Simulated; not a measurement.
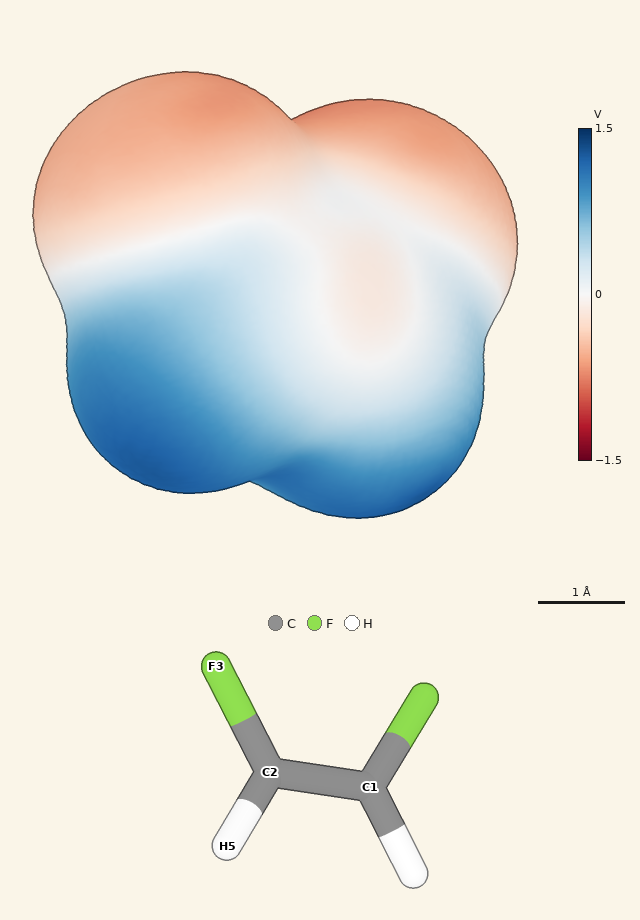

C$_{2}$H$_{2}$F$_{2}$. The electrostatic potential painted on the density surface at 0.001 e/bohr³, seen at a tilt; the colour scale runs from red (negative) to blue (positive). The bare structure is drawn below in the same view.

Geometry: PBE0-D4/def2-TZVP.

Theory: isolated molecule in a Gaussian basis; Kohn-Sham density functional theory, functional PBE0.

```xyz
6

C     0.5652   -0.0375    0.3777
C    -0.6656    0.2469   -0.0058
F    -0.9355    0.9283   -1.1152
F     1.6390    0.3336   -0.3131
H    -1.5345   -0.0586    0.5620
H     0.7767   -0.5925    1.2820
```

**Which sites attract a positive test charge, and which a negative one?**

A positive charge is drawn to the negative regions and a negative charge to the positive ones. The most negative region (about −0.7 V, or −16 kcal/mol for a unit charge) lies over F3 and F4, the most positive (about +1.2 V, or +28 kcal/mol for a unit charge) over H5 and H6.

The run behind this (6 atoms in its input) took 2.4 s of wall time on 2 threads of Arm Neoverse V1. Launch command: `dft run input.yaml --threads 2 --pin off --max-ram 4350MiB --events-out events.jsonl --progress --plain --runs-dir runs`. The host was shared with other jobs. The program was a development build.
